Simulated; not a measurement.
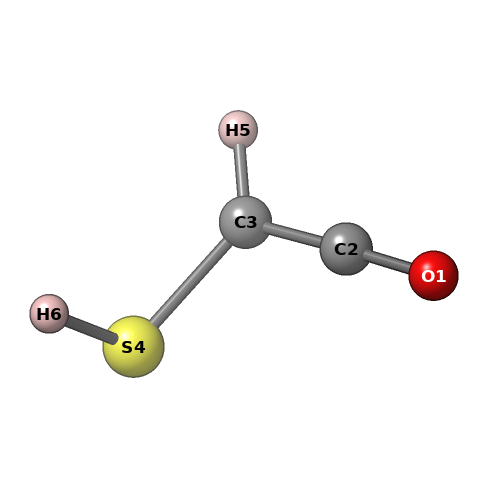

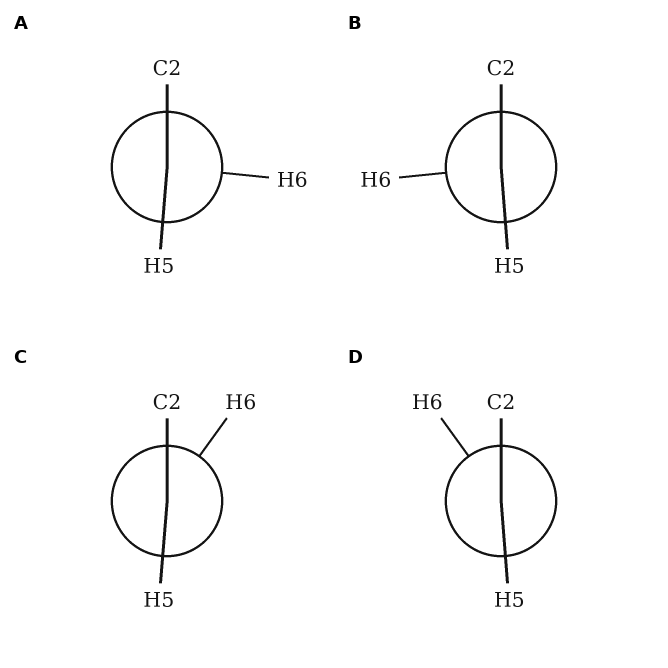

Depth is shown by fading: the farther an atom, the more it takes the colour of the background. Bonds that would overlap in a projection are set slightly apart. Computed geometry: PBE-D4/def2-SVP optimisation. No frequency run is at hand to confirm it as a minimum.

**Which Newman projection shows the view along C3–S4, with C3 in front?**

A. The torsion angle C2–C3–S4–H6 is 96°, about perpendicular.

The calculation behind this (6 atoms in its input) needed 4.2 s on 2 threads of Intel Xeon 6975P-C. The host was shared, so the time is rough. The program was a development build.
